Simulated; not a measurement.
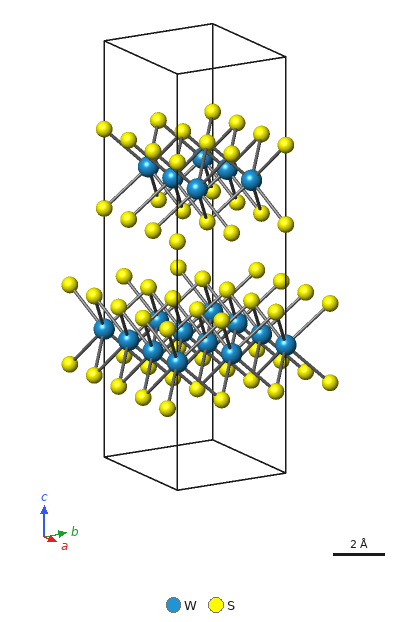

Figure 1. The structure as given in the input (ball-and-stick view of the 3 × 2 repeat of the cell, with the vacuum cut short, seen slightly off an axis; bonded neighbours outside the cell are drawn too). An atom can appear more than once, as a periodic image. Near neighbours in the periodic cell (some may lie outside the picture): W has 6 S at 2.41 Å; S has 3 W at 2.41 Å.

**Geometry relaxation of WS2 (part 1 of 2)**

System: WS2 (slab, 6 atoms in the cell).
Method: DFT PBE+D3(BJ), scalar-relativistic, plane waves, PAW, PAW set soft_1, no spin polarisation.

The input holds or restrains some coordinates. Forces given for the steps count only the free coordinates.

## The input
```yaml
crystal:
  lattice:
    - [3.1595988782, 0.0, 0.0]
    - [-1.5797994391, 2.7362928943, 0.0]
    - [0.0, 0.0, 23.8037644961]
  atoms:
    - { symbol: W, position: [0.0, 0.0, 0.2552514645] }
    - { symbol: S, position: [0.3333333333, 0.6666666667, 0.3213495292] }
    - { symbol: S, position: [0.3333333333, 0.6666666667, 0.1890457285] }
    - { symbol: W, position: [1.3333333333, 1.6666666667, 0.5224815432] }
    - { symbol: S, position: [1.0, 1.0, 0.5886863192] }
    - { symbol: S, position: [1.0, 1.0, 0.4563824761] }
basis:
  ecutwfc: 420
kpoints:
  mp_grid: { grid: [9, 9, 1] }
hamiltonian:
  xc: pbe
  pseudopotentials: { kind: paw, paw: { folder: soft_1 } }
  dispersion: d3bj
scf:
  occupations: { method: gaussian, width: 0.05 }
output:
  forces: true
  eigenvalues: true
relax:
  adjacent_minimum: "off"
  f_tol: 0.003
  max_steps: 20
  constraints: [{ site: 2 }, { sites: [0, 1, 3, 4, 5], fix: xy }]
efield:
  axis: 3
  dipole_correction: true
  ramp_width: 0.04
```

Launch command:
```bash
dft run input.yaml --threads 1 --pin off --max-ram 3072MiB --backend cpu --events-out ev --progress --plain --runs-dir out
```

## Output
```
Engine: dft, x86_64-unknown-linux-gnu
Pseudopotentials: kind: paw
Pseudopotential: W, paw, valence charge 14, recommended cutoff 420 eV (normal), [file]
Pseudopotential: S, paw, valence charge 6, recommended cutoff 420 eV (normal), [file]
Functional definition: PBE
  parameter kappa = 0.804
  parameter beta = 0.06672455060314922
  exchange = pbe_x(kappa = kappa, mu = beta*pi^2/3)
  correlation = pbe_c(beta = beta)
Crystal: 6 atoms, lattice volume = 205.798 Å³
Basis set: ecut = 420 eV, 3979 PW (Γ), exchange–correlation on 48×48×320 points (8 copies of the dense FFT grid, shifted against one another)
Bands: 32, of which v1, the nominal top of the filled ones, is band 26 counted from 1 (25 counted from 0)
Symmetry: 6 space group operations
k-points: 12 of 81 (time reversal used)
Non-local potential: W, projectors of the file, l = 0: 3, l = 1: 2, l = 2: 2, l = 3: 1
Non-local potential: S, projectors of the file, l = 0: 2, l = 1: 2, l = 2: 1
PAW form: soft (Blöchl's): semilocal exchange-correlation on the pseudo side does not see the compensation charge
PAW one-centre angular grid: W, 590 points (default); XC on 64 Gauss nodes
PAW one-centre angular grid: S, 110 points (default); XC on 64 Gauss nodes
Initial density: superposition of atomic densities (neutral atoms: chi_scale 0, normalization atom)
Initial wavefunctions: pseudopotential atomic-orbital guess
Functional: x = pbe(κ = 0.804, μ = 0.2195149727645171), c = pbe(β = 0.06672455060314922)
SCF iter   1: F=—  HF=-24388.007331 eV  |F-HF|=—  |Δ(HF+E_count)|=         —  Δρ=3.41e-2  dr2=2.70e0  ethr=3.10e-3  p=0.000 e·Å  D=3.32e-7 V/Å  ΔV_dip=-0.00 eV  dr2_dipole=6.31e-8  V_vac-E_F(+/−)=5.63/5.63 eV  ⟨swp⟩=9.3  Hψ=2255  notcnv=0
efield: sawtooth ramp at fractional position 0.8689 (placed from the atoms, in the widest stretch of the axis that holds none; the zero of the levels goes with the place), width 0.0400; the density the first Hamiltonian is built on has a dipole p = 0.000 e·Å; the dipole correction subtracts the counter field D = 3.32e-7 V/Å, which shifts the + side's vacuum level by -0.00 eV against the − side's; the planar-averaged density in the ramp window peaks in size at 4.8e-7 e/Å³
preconditioner: auto → none  [insulator: Δε(μ)=1.563 eV  Ē_g=8.731 eV  σ=0.050 eV  W_gap=1.00  n_scr=16 (ndim 8)  ℏωp=15.5 eV  f_vac=0.457  D(μ)=0.00/eV (n_scr^D=0)  ε∞_Penn≈4.2]
SCF iter   2: F=—  HF=-24387.275849 eV  |F-HF|=—  |Δ(HF+E_count)|=   7.31e-1  Δρ=1.50e-2  dr2=5.54e-1  ethr=3.10e-3  p=0.000 e·Å  D=1.67e-4 V/Å  ΔV_dip=-0.00 eV  dr2_dipole=4.03e-8  V_vac-E_F(+/−)=4.84/4.85 eV  ⟨swp⟩=3.8  Hψ=1057  notcnv=0  defer=17
SCF iter   3: F=—  HF=-24387.339963 eV  |F-HF|=—  |Δ(HF+E_count)|=   6.41e-2  Δρ=1.27e-2  dr2=9.98e-1  ethr=1.07e-3  p=0.000 e·Å  D=5.20e-5 V/Å  ΔV_dip=-0.00 eV  dr2_dipole=7.16e-8  V_vac-E_F(+/−)=4.36/4.36 eV  ⟨swp⟩=4.2  Hψ=836  notcnv=0  defer=17
SCF iter   4: F=—  HF=-24387.195119 eV  |F-HF|=—  |Δ(HF+E_count)|=   1.45e-1  Δρ=5.68e-3  dr2=9.69e-2  ethr=1.07e-3  p=-0.000 e·Å  D=-1.00e-5 V/Å  ΔV_dip=0.00 eV  dr2_dipole=3.00e-8  V_vac-E_F(+/−)=4.56/4.56 eV  ⟨swp⟩=3.5  Hψ=689  notcnv=0  defer=18
SCF iter   5: F=—  HF=-24387.244137 eV  |F-HF|=—  |Δ(HF+E_count)|=   4.90e-2  Δρ=5.12e-3  dr2=6.18e-1  ethr=1.86e-4  p=0.000 e·Å  D=7.00e-5 V/Å  ΔV_dip=-0.00 eV  dr2_dipole=4.00e-7  V_vac-E_F(+/−)=5.06/5.06 eV  ⟨swp⟩=5.5  Hψ=966  notcnv=0  defer=21  recentre
SCF iter   6: F=—  HF=-24387.185125 eV  |F-HF|=—  |Δ(HF+E_count)|=   5.90e-2  Δρ=7.55e-4  dr2=7.31e-4  ethr=1.86e-4  p=-0.000 e·Å  D=-3.34e-5 V/Å  ΔV_dip=0.00 eV  dr2_dipole=1.03e-8  V_vac-E_F(+/−)=4.60/4.60 eV  ⟨swp⟩=3.8  Hψ=693  notcnv=0  defer=17
SCF iter   7: F=—  HF=-24387.185385 eV  |F-HF|=—  |Δ(HF+E_count)|=   2.60e-4  Δρ=2.55e-4  dr2=5.04e-4  ethr=1.41e-6  p=0.000 e·Å  D=8.20e-5 V/Å  ΔV_dip=-0.00 eV  dr2_dipole=3.37e-7  V_vac-E_F(+/−)=4.57/4.58 eV  ⟨swp⟩=3.6  Hψ=884  notcnv=0  defer=17
SCF iter   8: F=—  HF=-24387.185300 eV  |F-HF|=—  |Δ(HF+E_count)|=   8.57e-5  Δρ=8.20e-5  dr2=2.85e-5  ethr=9.69e-7  p=-0.000 e·Å  D=-2.87e-4 V/Å  ΔV_dip=0.01 eV  dr2_dipole=5.66e-6  V_vac-E_F(+/−)=4.60/4.59 eV  ⟨swp⟩=2.0  Hψ=500  notcnv=0  defer=17
SCF iter   9: F=—  HF=-24387.185243 eV  |F-HF|=—  |Δ(HF+E_count)|=   5.70e-5  Δρ=1.02e-4  dr2=1.71e-4  ethr=5.48e-8  p=0.001 e·Å  D=1.16e-3 V/Å  ΔV_dip=-0.03 eV  dr2_dipole=9.01e-5  V_vac-E_F(+/−)=4.58/4.61 eV  ⟨swp⟩=3.3  Hψ=795  notcnv=0  defer=17
SCF iter  10: F=—  HF=-24387.185220 eV  |F-HF|=—  |Δ(HF+E_count)|=   2.25e-5  Δρ=3.94e-5  dr2=1.36e-5  ethr=5.48e-8  p=-0.000 e·Å  D=-2.02e-4 V/Å  ΔV_dip=0.00 eV  dr2_dipole=2.70e-6  V_vac-E_F(+/−)=4.60/4.59 eV  ⟨swp⟩=2.8  Hψ=658  notcnv=0  defer=17
SCF iter  11: F=—  HF=-24387.185218 eV  |F-HF|=—  |Δ(HF+E_count)|=   1.96e-6  Δρ=1.81e-5  dr2=4.94e-7  ethr=2.61e-8  p=0.000 e·Å  D=1.28e-5 V/Å  ΔV_dip=-0.00 eV  dr2_dipole=1.59e-8  V_vac-E_F(+/−)=4.60/4.60 eV  ⟨swp⟩=2.0  Hψ=501  notcnv=0  defer=17
SCF iter  12: F=—  HF=-24387.185218 eV  |F-HF|=—  |Δ(HF+E_count)|=   3.69e-8  Δρ=7.73e-6  dr2=2.39e-7  ethr=4.33e-10  p=-0.000 e·Å  D=-2.41e-6 V/Å  ΔV_dip=0.00 eV  dr2_dipole=4.47e-10  V_vac-E_F(+/−)=4.60/4.60 eV  ⟨swp⟩=14.9  Hψ=2160  notcnv=0
iter 13 did not close the SCF: its close was put off until two iterations running show no level that it waits for move by more than its bar (scf_convergence_deferred on its scf_iter line)
SCF iter  13: F=-24387.185218 eV  HF=-24387.185218 eV  |F-HF|=1.56e-7  |Δ(HF+E_count)|=   5.93e-9  Δρ=3.64e-6  dr2=1.67e-7  ethr=4.33e-10  p=-0.000 e·Å  D=-1.70e-6 V/Å  ΔV_dip=0.00 eV  dr2_dipole=2.12e-10  V_vac-E_F(+/−)=4.60/4.60 eV  ⟨swp⟩=5.2  Hψ=1381  notcnv=0
SCF iter  14: F=-24387.185218 eV  HF=-24387.185218 eV  |F-HF|=1.82e-9  |Δ(HF+E_count)|=   1.54e-8  Δρ=1.57e-6  dr2=4.76e-9  ethr=3.21e-10  p=-0.000 e·Å  D=-1.17e-6 V/Å  ΔV_dip=0.00 eV  dr2_dipole=8.80e-11  V_vac-E_F(+/−)=4.60/4.60 eV  ⟨swp⟩=3.5  Hψ=1383  notcnv=0
SCF 1 converged in 14 iterations: F = -24387.185218 eV  dr2 = 4.76e-9
  greatest PAW one-centre occupation: 0.999 electrons in one spin orbital (limit 2), on the W atom at site 3 (counted from 0), in its partial waves of l = 0
relax step   1: F+E_penalty+E_count = -24387.18521828 eV  Δ(F+E_penalty+E_count) = +0.000e0 eV  max|allowed force component| = 9.281e-2 eV/Å  Δτ_max = 0.0000 Å  (14 SCF iters, dr2 threshold 2.25e-7 eV, accepted)
Initial density: handed on by an earlier stage of this run
Initial wavefunctions: those handed on with the density
iter 1 solved again at ethr=3.17e-4 eV; its pass at ethr=3.10e-3 eV (dr2=1.65e-1 eV) is discarded
SCF iter   1: F=—  HF=-24387.221514 eV  |F-HF|=—  |Δ(HF+E_count)|=         —  Δρ=1.04e-2  dr2=1.68e-1  ethr=3.17e-4  p=-0.000 e·Å  D=-1.38e-6 V/Å  ΔV_dip=0.00 eV  dr2_dipole=7.74e-3  V_vac-E_F(+/−)=4.58/4.58 eV  ⟨swp⟩=1.6  Hψ=1922  notcnv=0  defer=14
efield: sawtooth ramp at fractional position 0.8689 (handed on by an earlier solve), width 0.0400; the density the first Hamiltonian is built on has a dipole p = -0.000 e·Å; the dipole correction subtracts the counter field D = -1.38e-6 V/Å, which shifts the + side's vacuum level by +0.00 eV against the − side's; the planar-averaged density in the ramp window peaks in size at 3.9e-7 e/Å³
preconditioner: auto → none  [insulator: Δε(μ)=1.518 eV  Ē_g=8.407 eV  σ=0.050 eV  W_gap=1.00  n_scr=16 (ndim 8)  ℏωp=15.5 eV  f_vac=0.473  D(μ)=0.00/eV (n_scr^D=0)  ε∞_Penn≈4.4]
SCF iter   2: F=—  HF=-24387.309435 eV  |F-HF|=—  |Δ(HF+E_count)|=   8.79e-2  Δρ=6.65e-3  dr2=9.80e-1  ethr=3.17e-4  p=0.066 e·Å  D=5.83e-2 V/Å  ΔV_dip=-1.39 eV  dr2_dipole=2.12e-1  V_vac-E_F(+/−)=3.57/4.96 eV  ⟨swp⟩=4.6  Hψ=1158  notcnv=0  defer=14  recentre
SCF iter   3: F=—  HF=-24387.218433 eV  |F-HF|=—  |Δ(HF+E_count)|=   9.10e-2  Δρ=7.91e-3  dr2=1.79e-1  ethr=3.17e-4  p=-0.015 e·Å  D=-1.36e-2 V/Å  ΔV_dip=0.32 eV  dr2_dipole=2.62e-2  V_vac-E_F(+/−)=4.82/4.50 eV  ⟨swp⟩=4.2  Hψ=1132  notcnv=0  defer=16
SCF iter   4: F=—  HF=-24387.200188 eV  |F-HF|=—  |Δ(HF+E_count)|=   1.82e-2  Δρ=4.76e-3  dr2=2.17e-2  ethr=3.17e-4  p=0.006 e·Å  D=5.55e-3 V/Å  ΔV_dip=-0.13 eV  dr2_dipole=2.01e-4  V_vac-E_F(+/−)=4.48/4.61 eV  ⟨swp⟩=3.2  Hψ=662  notcnv=0  defer=16
SCF iter   5: F=—  HF=-24387.199479 eV  |F-HF|=—  |Δ(HF+E_count)|=   7.09e-4  Δρ=1.27e-3  dr2=3.17e-3  ethr=4.17e-5  p=-0.004 e·Å  D=-3.55e-3 V/Å  ΔV_dip=0.08 eV  dr2_dipole=5.87e-4  V_vac-E_F(+/−)=4.60/4.52 eV  ⟨swp⟩=2.9  Hψ=725  notcnv=0  defer=16
SCF iter   6: F=—  HF=-24387.199101 eV  |F-HF|=—  |Δ(HF+E_count)|=   3.79e-4  Δρ=6.93e-4  dr2=8.56e-4  ethr=6.10e-6  p=0.001 e·Å  D=1.30e-3 V/Å  ΔV_dip=-0.03 eV  dr2_dipole=1.50e-4  V_vac-E_F(+/−)=4.57/4.60 eV  ⟨swp⟩=2.8  Hψ=656  notcnv=0  defer=15
SCF iter   7: F=—  HF=-24387.199038 eV  |F-HF|=—  |Δ(HF+E_count)|=   6.32e-5  Δρ=2.32e-4  dr2=9.08e-5  ethr=1.65e-6  p=0.000 e·Å  D=4.20e-4 V/Å  ΔV_dip=-0.01 eV  dr2_dipole=6.39e-6  V_vac-E_F(+/−)=4.57/4.58 eV  ⟨swp⟩=2.0  Hψ=615  notcnv=0  defer=15
SCF iter   8: F=—  HF=-24387.198936 eV  |F-HF|=—  |Δ(HF+E_count)|=   1.01e-4  Δρ=1.15e-4  dr2=1.82e-5  ethr=1.75e-7  p=-0.000 e·Å  D=-2.24e-5 V/Å  ΔV_dip=0.00 eV  dr2_dipole=3.68e-11  V_vac-E_F(+/−)=4.58/4.57 eV  ⟨swp⟩=2.2  Hψ=511  notcnv=0  defer=15
SCF iter   9: F=—  HF=-24387.198934 eV  |F-HF|=—  |Δ(HF+E_count)|=   2.24e-6  Δρ=3.23e-5  dr2=3.99e-6  ethr=3.51e-8  p=-0.000 e·Å  D=-3.13e-5 V/Å  ΔV_dip=0.00 eV  dr2_dipole=5.21e-8  V_vac-E_F(+/−)=4.57/4.57 eV  ⟨swp⟩=2.1  Hψ=588  notcnv=0  defer=15
SCF iter  10: F=—  HF=-24387.198934 eV  |F-HF|=—  |Δ(HF+E_count)|=   2.97e-7  Δρ=1.60e-5  dr2=1.21e-6  ethr=7.67e-9  p=-0.000 e·Å  D=-1.76e-5 V/Å  ΔV_dip=0.00 eV  dr2_dipole=3.04e-9  V_vac-E_F(+/−)=4.57/4.57 eV  ⟨swp⟩=2.3  Hψ=564  notcnv=0  defer=15
SCF iter  11: F=-24387.198934 eV  HF=-24387.198934 eV  |F-HF|=2.34e-8  |Δ(HF+E_count)|=   1.41e-7  Δρ=8.21e-6  dr2=8.53e-8  ethr=1.04e-9  p=-0.000 e·Å  D=-2.79e-5 V/Å  ΔV_dip=0.00 eV  dr2_dipole=8.12e-10  V_vac-E_F(+/−)=4.57/4.57 eV  ⟨swp⟩=13.9  Hψ=1892  notcnv=0
SCF 2 converged in 11 iterations: F = -24387.198934 eV  dr2 = 8.53e-8
relax step   2: F+E_penalty+E_count = -24387.19893356 eV  Δ(F+E_penalty+E_count) = -1.372e-2 eV  max|allowed force component| = 1.009e-1 eV/Å  Δτ_max = 0.1914 Å  (11 SCF iters, dr2 threshold 5.38e-7 eV, accepted)
SCF iter   1: F=—  HF=-24387.210488 eV  |F-HF|=—  |Δ(HF+E_count)|=         —  Δρ=6.75e-3  dr2=6.88e-2  ethr=1.34e-3  p=-0.000 e·Å  D=-2.76e-5 V/Å  ΔV_dip=0.00 eV  dr2_dipole=3.62e-3  V_vac-E_F(+/−)=4.54/4.54 eV  ⟨swp⟩=6.4  Hψ=1269  notcnv=0  defer=15
efield: sawtooth ramp at fractional position 0.8689 (handed on by an earlier solve), width 0.0400; the density the first Hamiltonian is built on has a dipole p = -0.000 e·Å; the dipole correction subtracts the counter field D = -2.76e-5 V/Å, which shifts the + side's vacuum level by +0.00 eV against the − side's; the planar-averaged density in the ramp window peaks in size at 6.6e-7 e/Å³
preconditioner: auto → none  [insulator: Δε(μ)=1.430 eV  Ē_g=8.425 eV  σ=0.050 eV  W_gap=1.00  n_scr=16 (ndim 8)  ℏωp=15.5 eV  f_vac=0.478  D(μ)=0.00/eV (n_scr^D=0)  ε∞_Penn≈4.4]
SCF iter   2: F=—  HF=-24387.246182 eV  |F-HF|=—  |Δ(HF+E_count)|=   3.57e-2  Δρ=4.25e-3  dr2=3.95e-1  ethr=1.32e-4  p=0.045 e·Å  D=3.98e-2 V/Å  ΔV_dip=-0.95 eV  dr2_dipole=1.03e-1  V_vac-E_F(+/−)=3.86/4.81 eV  ⟨swp⟩=4.2  Hψ=826  notcnv=0  defer=17
SCF iter   3: F=—  HF=-24387.225115 eV  |F-HF|=—  |Δ(HF+E_count)|=   2.11e-2  Δρ=4.26e-3  dr2=2.06e-1  ethr=1.32e-4  p=-0.032 e·Å  D=-2.85e-2 V/Å  ΔV_dip=0.68 eV  dr2_dipole=6.01e-2  V_vac-E_F(+/−)=5.07/4.39 eV  ⟨swp⟩=4.9  Hψ=1238  notcnv=0  defer=16
SCF iter   4: F=—  HF=-24387.206457 eV  |F-HF|=—  |Δ(HF+E_count)|=   1.87e-2  Δρ=2.19e-3  dr2=5.67e-2  ethr=1.32e-4  p=-0.006 e·Å  D=-5.48e-3 V/Å  ΔV_dip=0.13 eV  dr2_dipole=3.39e-3  V_vac-E_F(+/−)=4.71/4.58 eV  ⟨swp⟩=4.2  Hψ=725  notcnv=0  defer=14
SCF iter   5: F=—  HF=-24387.201572 eV  |F-HF|=—  |Δ(HF+E_count)|=   4.89e-3  Δρ=8.63e-4  dr2=2.96e-3  ethr=1.09e-4  p=-0.005 e·Å  D=-4.32e-3 V/Å  ΔV_dip=0.10 eV  dr2_dipole=1.50e-3  V_vac-E_F(+/−)=4.59/4.48 eV  ⟨swp⟩=2.1  Hψ=499  notcnv=0  defer=13
SCF iter   6: F=—  HF=-24387.201233 eV  |F-HF|=—  |Δ(HF+E_count)|=   3.39e-4  Δρ=2.70e-4  dr2=9.53e-5  ethr=5.69e-6  p=-0.000 e·Å  D=-1.72e-4 V/Å  ΔV_dip=0.00 eV  dr2_dipole=6.15e-6  V_vac-E_F(+/−)=4.54/4.53 eV  ⟨swp⟩=2.5  Hψ=605  notcnv=0  defer=13
SCF iter   7: F=—  HF=-24387.201176 eV  |F-HF|=—  |Δ(HF+E_count)|=   5.68e-5  Δρ=1.13e-4  dr2=4.22e-5  ethr=1.83e-7  p=-0.000 e·Å  D=-6.71e-5 V/Å  ΔV_dip=0.00 eV  dr2_dipole=6.30e-8  V_vac-E_F(+/−)=4.54/4.53 eV  ⟨swp⟩=2.2  Hψ=677  notcnv=0  defer=13
SCF iter   8: F=—  HF=-24387.201171 eV  |F-HF|=—  |Δ(HF+E_count)|=   4.34e-6  Δρ=5.12e-5  dr2=4.63e-6  ethr=8.11e-8  p=-0.000 e·Å  D=-1.13e-4 V/Å  ΔV_dip=0.00 eV  dr2_dipole=2.55e-7  V_vac-E_F(+/−)=4.54/4.54 eV  ⟨swp⟩=2.0  Hψ=499  notcnv=0  defer=14
SCF iter   9: F=—  HF=-24387.201171 eV  |F-HF|=—  |Δ(HF+E_count)|=   6.26e-7  Δρ=1.70e-5  dr2=1.38e-6  ethr=8.90e-9  p=0.000 e·Å  D=1.06e-5 V/Å  ΔV_dip=-0.00 eV  dr2_dipole=2.61e-8  V_vac-E_F(+/−)=4.54/4.54 eV  ⟨swp⟩=3.1  Hψ=712  notcnv=0  defer=14
iter 10 did not close the SCF: its close was put off until two iterations running show no level that it waits for move by more than its bar (scf_convergence_deferred on its scf_iter line)
SCF iter  10: F=-24387.201171 eV  HF=-24387.201171 eV  |F-HF|=1.75e-7  |Δ(HF+E_count)|=   1.27e-7  Δρ=8.24e-6  dr2=2.28e-7  ethr=1.22e-9  p=-0.000 e·Å  D=-2.65e-6 V/Å  ΔV_dip=0.00 eV  dr2_dipole=1.11e-8  V_vac-E_F(+/−)=4.54/4.54 eV  ⟨swp⟩=13.6  Hψ=1925  notcnv=0
iter 11 did not close the SCF: its close was put off until two iterations running show no level that it waits for move by more than its bar (scf_convergence_deferred on its scf_iter line)
SCF iter  11: F=-24387.201171 eV  HF=-24387.201171 eV  |F-HF|=4.09e-9  |Δ(HF+E_count)|=   1.92e-8  Δρ=4.44e-6  dr2=1.74e-8  ethr=4.38e-10  p=-0.000 e·Å  D=-2.07e-5 V/Å  ΔV_dip=0.00 eV  dr2_dipole=3.17e-12  V_vac-E_F(+/−)=4.54/4.54 eV  ⟨swp⟩=3.0  Hψ=1409  notcnv=0
SCF iter  12: F=-24387.201171 eV  HF=-24387.201171 eV  |F-HF|=8.84e-10  |Δ(HF+E_count)|=   6.00e-9  Δρ=1.50e-6  dr2=1.83e-9  ethr=3.34e-11  p=-0.000 e·Å  D=-2.25e-5 V/Å  ΔV_dip=0.00 eV  dr2_dipole=3.27e-11  V_vac-E_F(+/−)=4.54/4.54 eV  ⟨swp⟩=2.0  Hψ=1166  notcnv=0
SCF 3 converged in 12 iterations: F = -24387.201171 eV  dr2 = 1.83e-9
relax step   3: F+E_penalty+E_count = -24387.20117073 eV  Δ(F+E_penalty+E_count) = -2.237e-3 eV  max|allowed force component| = 5.602e-2 eV/Å  Δτ_max = 0.1229 Å  (12 SCF iters, dr2 threshold 6.36e-7 eV, accepted)
```

Timing: a run of the PBE+D3(BJ) relaxation behind this (6 atoms in its input) needed 36 s of wall time on one thread of AMD EPYC 7R32 (Zen 2), with a peak memory of 0.47 GiB. The host was shared with other jobs. The program was a development build.
